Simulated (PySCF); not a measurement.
# C$_{4}$H$_{3}$F$_{3}$NO (doublet): what the fields show

```xyz
12

C     0.2139    1.4406   -0.8264
C    -0.3336    0.3888   -0.3059
C    -1.7889    0.0288   -0.3816
N    -2.3100   -0.9820    0.1208
O     0.3532   -0.6079    0.4295
C     1.6535   -0.4434    0.5991
F     1.9791    0.6723    1.2660
F     2.3526   -0.4091   -0.5434
F     2.1194   -1.4683    1.3081
H    -0.1271    2.2719   -1.3932
H    -2.4046    0.7315   -0.9267
H    -1.7063   -1.6239    0.6275
```

Geometry: GFN2-xTB.

Theory: UKS B3LYP, pcH-1 on C F H N O, non-relativistic, mean-field spin-orbit, GIAO (PySCF 2.14.0, density-fitted response routines).

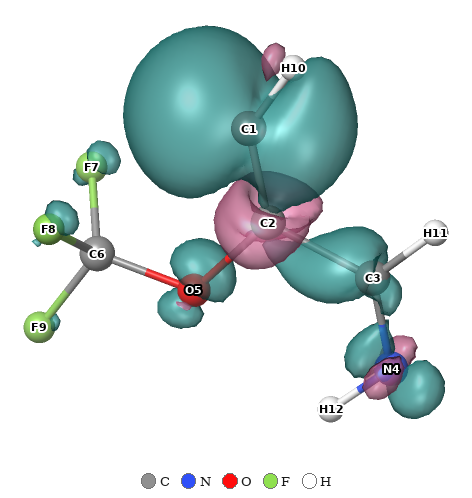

Figure 1. Isosurfaces of the spin density (α minus β) at +0.02 (teal) and −0.02 e/Å³ (pink), seen at a tilt.

**Which atoms carry the spin?**

The unpaired spin (1 electron) lies mostly on C1 (about 0.8), in electrons by Hirshfeld's partition.

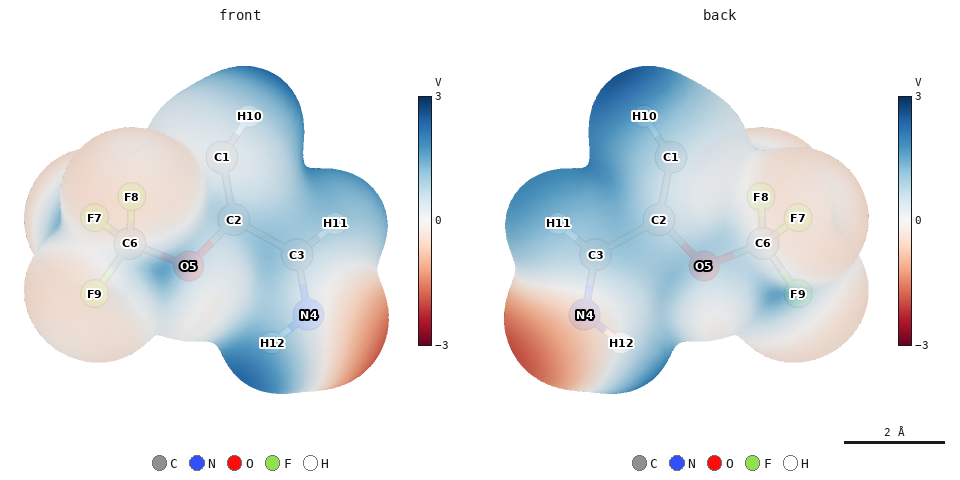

Figure 2. The electrostatic potential painted on the density surface at 0.004 e/bohr³, seen from the front and from behind; red is negative and blue positive.

**Where is the surface potential most negative and most positive?**

The most negative region (about −1.9 V, or −44 kcal/mol for a unit charge) lies over N4, the most positive (about +2.5 V, or +58 kcal/mol for a unit charge) over H10. N4 is a likely acceptor of a hydrogen bond.

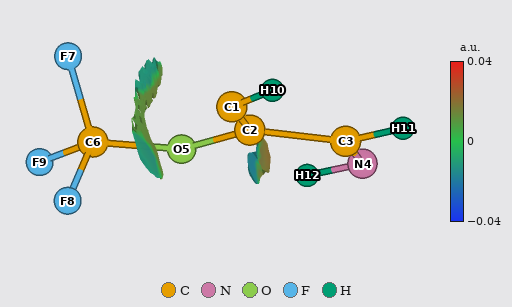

Figure 3. Non-covalent interaction (NCI) plot: the surface where the reduced density gradient is 0.4, for densities under 0.05 a.u., coloured by sign(λ₂)ρ; seen from one side.

**Identify the weak interactions.**

- H12···O5 (2.3 Å): a hydrogen bond (blue, attractive)
- Between C1 and C2 on one side and F7 and C6 on the other: a weak contact, attractive (blue-green) on one side and crowded (olive to red) on the other
- Between C1 and C2 on one side and F8 and C6 on the other: a weak contact, attractive (blue-green) on one side and crowded (olive to red) on the other

Timing: the PySCF run behind this (12 atoms in its input) took 79 s (wall time) on one thread of Arm Neoverse V1, with a peak memory of 1 GiB. The host was shared, so the time is rough.
